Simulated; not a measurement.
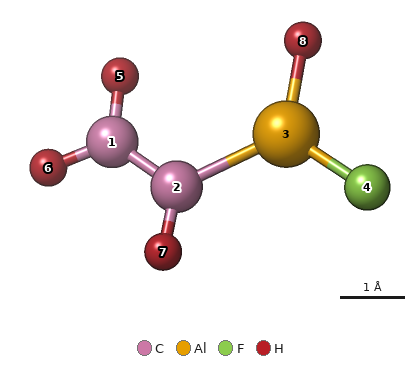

The structure as given in the input (ball-and-stick view, seen at a tilt; atoms are numbered from 1 in the order of the input). Sticks mark near contacts.

## Nudged elastic band, with input and output: C2H4AlF

System: C2H4AlF.
Method: RKS B3LYP-D4/def2-SVP.

It belongs to a series of runs on one base structure; here: band between the two ends. Figures and captions count atoms from 1; the log counts them from 0 in places.

### Log
```
Engine: dft, x86_64-unknown-linux-gnu
Functional definition: B3LYP
  parameter a0 = 0.2
  parameter ax = 0.72
  parameter ac = 0.81
  exchange = (1 - a0 - ax)*slater_x + ax*b88_x + a0*exact_x
  correlation = (1 - ac)*vwn_rpa_c + ac*lyp_c
856 factors; integrals over basis functions are off by at most 3.7e-4 eV
mean field evaluation 1: about -11442.1048 eV, gradient 5.5e1 eV
mean field evaluation 2: about -11434.7948 eV, gradient 8.2e1 eV
mean field evaluation 4: about -11448.9879 eV, gradient 4.2e0 eV
mean field evaluation 8: about -11449.0378 eV, gradient 3.1e-2 eV
mean field -11449.03777744 eV, -420.7443778846 hartree, gradient 4.3e-5 eV, S^2 0.000000; 0 other end points of the search recorded, 0 dependent functions left out
the calculation of the forces begins
reference -11449.03801376 eV, -420.7443865691 hartree; 19, 19 occupied and 61, 61 virtual orbitals, 856 factors
856 factors; integrals over basis functions are off by at most 6.8e-4 eV
mean field evaluation 16: about -11434.2454 eV, gradient 8.3e1 eV
mean field -11449.02539343 eV, -420.7439227804 hartree, gradient 2.8e-5 eV, S^2 0.000000; 0 other end points of the search recorded, 0 dependent functions left out
[... from here on the field's lines of each further geometry are left out, up to the last ...]
NEB iter   1: max|band force component| = 5.836e-1 eV/Å  barrier→ = 0.2027 eV  barrier← = 0.1941 eV  Δτ_max = 0.1617 Å  (216 SCF iters)
NEB iter   2: max|band force component| = 3.458e-1 eV/Å  barrier→ = 0.1928 eV  barrier← = 0.1842 eV  CI = image 4  Δτ_max = 0.1543 Å  (197 SCF iters)
NEB iter   3: max|band force component| = 2.519e-1 eV/Å  barrier→ = 0.1551 eV  barrier← = 0.1465 eV  CI = image 4  Δτ_max = 0.0364 Å  (195 SCF iters)
NEB iter   4: max|band force component| = 9.498e-2 eV/Å  barrier→ = 0.1508 eV  barrier← = 0.1422 eV  CI = image 4  Δτ_max = 0.0425 Å  (191 SCF iters)
NEB iter   5: max|band force component| = 6.732e-2 eV/Å  barrier→ = 0.1490 eV  barrier← = 0.1404 eV  CI = image 4  Δτ_max = 0.0210 Å  (194 SCF iters)
NEB iter   6: max|band force component| = 5.756e-2 eV/Å  barrier→ = 0.1489 eV  barrier← = 0.1403 eV  CI = image 4  Δτ_max = 0.0268 Å  (183 SCF iters)
the calculation of the forces begins
reference -11449.00486585 eV, -420.7431684059 hartree; 19, 19 occupied and 61, 61 virtual orbitals, 856 factors
856 factors; integrals over basis functions are off by at most 3.7e-4 eV
mean field evaluation 512: about -11448.8763 eV, gradient 7.5e-1 eV
mean field -11448.89070004 eV, -420.7389728896 hartree, gradient 1.2e-5 eV, S^2 0.000000; 1 other end points of the search recorded, 0 dependent functions left out
the calculation of the forces begins
reference -11448.89094043 eV, -420.7389817236 hartree; 19, 19 occupied and 61, 61 virtual orbitals, 856 factors
NEB iter   7: max|band force component| = 3.065e-2 eV/Å  barrier→ = 0.1488 eV  barrier← = 0.1402 eV  CI = image 4  Δτ_max = 0.0000 Å  (354 SCF iters)
```

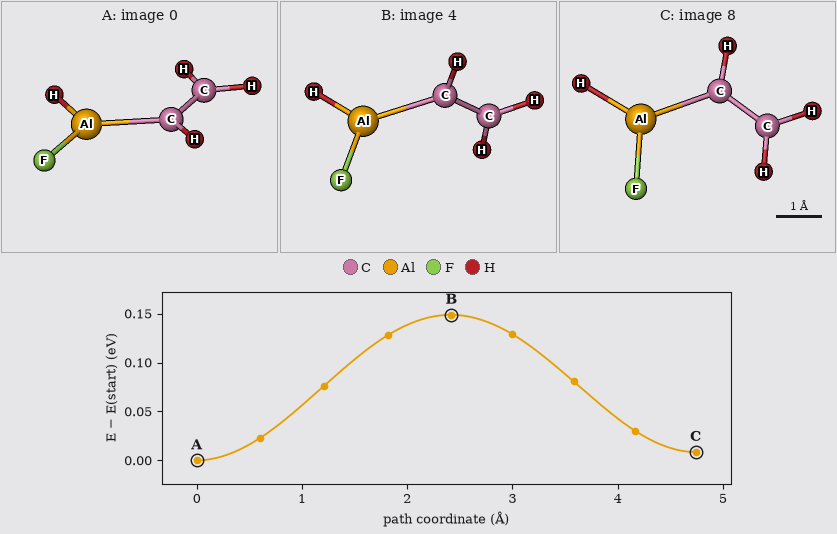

Images of the last band (counted from 0; ball-and-stick, seen at a tilt) above the energy along the path; the line is a cubic interpolation that uses the forces. The highest image is number 4, 0.149 eV above the start and 0.140 eV above the end (the climbing image); the end lies 0.009 eV above the start. The path is 4.74 Å long. The band converged in 7 iterations.

```
Total energy: -11449.09163353 eV, -420.7463570593 hartree
Atom 0 at     0.861779     1.048107     0.473758 Å, force    -0.009451    -0.003977     0.003365 eV/Å
Atom 1 at    -0.343962     0.499751     0.243795 Å, force     0.018190    -0.002508    -0.002305 eV/Å
Atom 2 at    -0.595840    -1.220153    -0.628615 Å, force    -0.004452     0.002123    -0.003020 eV/Å
Atom 3 at    -0.607449    -2.603377     0.309021 Å, force     0.000687     0.002927     0.001317 eV/Å
Atom 4 at     1.801880     0.552521     0.198473 Å, force     0.001234     0.000697    -0.002315 eV/Å
Atom 5 at     0.983817     2.026440     0.956142 Å, force    -0.000070     0.002545     0.002444 eV/Å
Atom 6 at    -1.211894     1.095413     0.566339 Å, force    -0.005041     0.000360    -0.000390 eV/Å
Atom 7 at    -0.796232    -1.455903    -2.174713 Å, force    -0.001097    -0.002167     0.000904 eV/Å
Dipole moment:     0.036105     0.364045    -0.072541 e Å
this run last wrote the band of iteration 7 to [file]
```

### The last band as extended XYZ (Å, eV, eV/Å)
```
8
Properties=species:S:1:pos:R:3:forces:R:3 image=0 energy=-11449.24019
C     0.6213    1.2553   -0.0828    0.0053   0.0056  -0.0067
C    -0.2025    0.3865    0.5318   -0.0045   0.0027   0.0005
Al   -0.4391   -1.3789   -0.2201   -0.0035  -0.0078  -0.0020
F    -1.4428   -2.4875    0.5229    0.0013   0.0090   0.0025
H     1.1642    0.9932   -1.0010    0.0032   0.0013   0.0002
H     0.8028    2.2724    0.2892   -0.0039  -0.0025   0.0019
H    -0.7062    0.7331    1.4444   -0.0003  -0.0058   0.0057
H     0.2944   -1.8312   -1.5402    0.0024  -0.0025  -0.0021
8
Properties=species:S:1:pos:R:3:forces:R:3 image=1 energy=-11449.21709
C     0.7214    1.2186    0.0352   -0.0039   0.0024  -0.0069
C    -0.2781    0.4173    0.4471    0.0065  -0.0051   0.0082
Al   -0.5110   -1.3417   -0.3259    0.0025   0.0000   0.0039
F    -1.2806   -2.5271    0.5639   -0.0373   0.0050  -0.0136
H     1.4112    0.9295   -0.7690   -0.0176   0.0083  -0.0219
H     0.9155    2.2036    0.4798   -0.0015   0.0018  -0.0059
H    -0.9094    0.7915    1.2651    0.0157  -0.0102   0.0229
H     0.0232   -1.7490   -1.7520    0.0355  -0.0022   0.0132
8
Properties=species:S:1:pos:R:3:forces:R:3 image=2 energy=-11449.16394
C     0.8031    1.1658    0.1745   -0.0030   0.0040  -0.0081
C    -0.3186    0.4495    0.3699    0.0093  -0.0090   0.0088
Al   -0.5659   -1.2969   -0.4363   -0.0043  -0.0004   0.0035
F    -1.0948   -2.5511    0.5324   -0.0500   0.0085  -0.0079
H     1.6147    0.8250   -0.4820   -0.0175   0.0145  -0.0367
H     0.9847    2.1297    0.6676   -0.0007   0.0024  -0.0031
H    -1.0590    0.8784    1.0605    0.0130  -0.0160   0.0342
H    -0.2722   -1.6576   -1.9423    0.0533  -0.0041   0.0094
8
Properties=species:S:1:pos:R:3:forces:R:3 image=3 energy=-11449.11223
C     0.8513    1.1080    0.3212   -0.0048  -0.0046  -0.0002
C    -0.3362    0.4776    0.3026    0.0130  -0.0004  -0.0030
Al   -0.5934   -1.2562   -0.5365   -0.0027  -0.0032   0.0026
F    -0.8700   -2.5783    0.4474   -0.0359   0.0084   0.0005
H     1.7501    0.6939   -0.1546   -0.0044   0.0123  -0.0283
H     1.0022    2.0723    0.8233   -0.0026   0.0048  -0.0010
H    -1.1616    0.9859    0.8233    0.0021  -0.0141   0.0293
H    -0.5502   -1.5602   -2.0826    0.0354  -0.0032   0.0001
8
Properties=species:S:1:pos:R:3:forces:R:3 image=4 energy=-11449.09139
C     0.8618    1.0481    0.4738   -0.0095  -0.0040   0.0034
C    -0.3440    0.4998    0.2438    0.0182  -0.0025  -0.0023
Al   -0.5958   -1.2202   -0.6286   -0.0045   0.0021  -0.0030
F    -0.6074   -2.6034    0.3090    0.0007   0.0029   0.0013
H     1.8019    0.5525    0.1985    0.0012   0.0007  -0.0023
H     0.9838    2.0264    0.9561   -0.0001   0.0025   0.0024
H    -1.2119    1.0954    0.5663   -0.0050   0.0004  -0.0004
H    -0.7962   -1.4559   -2.1747   -0.0011  -0.0022   0.0009
8
Properties=species:S:1:pos:R:3:forces:R:3 image=5 energy=-11449.11127
C     0.8309    0.9864    0.6223   -0.0068  -0.0053   0.0377
C    -0.3544    0.5203    0.1909    0.0160   0.0102  -0.0175
Al   -0.5787   -1.1814   -0.7187    0.0102   0.0011  -0.0101
F    -0.3099   -2.5960    0.1282    0.0331  -0.0101   0.0008
H     1.7613    0.4106    0.5371   -0.0041  -0.0165   0.0129
H     0.9435    1.9726    1.0914   -0.0067   0.0012  -0.0089
H    -1.2143    1.1947    0.3231   -0.0012   0.0213  -0.0179
H    -0.9863   -1.3643   -2.2301   -0.0406  -0.0019   0.0030
8
Properties=species:S:1:pos:R:3:forces:R:3 image=6 energy=-11449.15940
C     0.7669    0.9256    0.7627   -0.0250  -0.0187   0.0376
C    -0.3575    0.5457    0.1288    0.0220   0.0063  -0.0012
Al   -0.5364   -1.1429   -0.8084   -0.0169   0.0165  -0.0193
F     0.0191   -2.5354   -0.0729    0.0610  -0.0077   0.0006
H     1.6445    0.2726    0.8476   -0.0074  -0.0133   0.0140
H     0.8742    1.9105    1.2360    0.0012  -0.0015  -0.0032
H    -1.1724    1.2848    0.1011    0.0113   0.0282  -0.0401
H    -1.1464   -1.3182   -2.2508   -0.0463  -0.0098   0.0116
8
Properties=species:S:1:pos:R:3:forces:R:3 image=7 energy=-11449.20961
C     0.6759    0.8644    0.8852   -0.0195  -0.0152   0.0133
C    -0.3455    0.5818    0.0555    0.0145   0.0100  -0.0082
Al   -0.4761   -1.1008   -0.8950   -0.0223   0.0045  -0.0008
F     0.3520   -2.4068   -0.2625    0.0466   0.0062  -0.0099
H     1.4697    0.1386    1.1010   -0.0093  -0.0102   0.0160
H     0.7754    1.8331    1.3924    0.0027  -0.0018   0.0016
H    -1.0881    1.3786   -0.0994    0.0146   0.0167  -0.0236
H    -1.2713   -1.3460   -2.2331   -0.0273  -0.0100   0.0116
8
Properties=species:S:1:pos:R:3:forces:R:3 image=8 energy=-11449.23158
C     0.6369    1.2465   -0.0314    0.0038   0.0017  -0.0037
C    -0.2286    0.3818    0.5301   -0.0019  -0.0023   0.0007
Al   -0.4998   -1.3892   -0.2034   -0.0010  -0.0027  -0.0003
F     0.4009   -1.7694   -1.5597   -0.0010   0.0004   0.0014
H     1.2216    0.9857   -0.9223   -0.0022   0.0007   0.0034
H     0.8078    2.2560    0.3656    0.0004   0.0002  -0.0002
H    -0.7709    0.7306    1.4211    0.0000  -0.0007  -0.0005
H    -1.4757   -2.4991    0.3442    0.0020   0.0025  -0.0007
```

The run was set up as follows.

### The input
```yaml
crystal:
  periodic: [false, false, false]
  atoms:
    - { symbol: C, position_ang: [0.621343, 1.255275, -0.082814] }
    - { symbol: C, position_ang: [-0.202548, 0.386477, 0.531784] }
    - { symbol: Al, position_ang: [-0.439071, -1.378918, -0.220088] }
    - { symbol: F, position_ang: [-1.442774, -2.487508, 0.522912] }
    - { symbol: H, position_ang: [1.164171, 0.993229, -1.001047] }
    - { symbol: H, position_ang: [0.802799, 2.272354, 0.28919] }
    - { symbol: H, position_ang: [-0.706233, 0.73308, 1.444441] }
    - { symbol: H, position_ang: [0.294413, -1.831189, -1.540179] }
basis:
  gaussian: { orbitals: def2-SVP }
hamiltonian:
  xc: b3lyp
  dispersion: d4
neb:
  order_check: false
  images: 7
  f_tol: 0.05
  max_iterations: 60
  initial_path: idpp
  final_atoms:
    - { symbol: C, position_ang: [0.62692275, 1.24981092, -0.07553272] }
    - { symbol: C, position_ang: [-0.2149167, 0.39095131, 0.52926978] }
    - { symbol: Al, position_ang: [-0.49566645, -1.3962043, -0.16000631] }
    - { symbol: F, position_ang: [0.36596036, -1.79786178, -1.53533956] }
    - { symbol: H, position_ang: [1.18604093, 0.97490764, -0.9785799] }
    - { symbol: H, position_ang: [0.80266331, 2.26815879, 0.29576536] }
    - { symbol: H, position_ang: [-0.73230011, 0.75416449, 1.42934452] }
    - { symbol: H, position_ang: [-1.44660409, -2.50112708, 0.43927782] }
```

Launched with:
```bash
dft run input.yaml --threads 1 --pin off --max-ram 2048MiB --backend cpu --events-out ev --progress --plain --runs-dir out
```

### Key numbers

```tsv
quantity	value
outcome	converged
highest image above the start	0.149 eV
highest image above the end	0.140 eV
hardware	1 thread of AMD EPYC (Zen 5), 16 GiB of memory available, shared host
wall time	49 s
peak memory	0.18 GiB
```

### Notes

Whether the highest image is a saddle point, and of what order, was not checked.
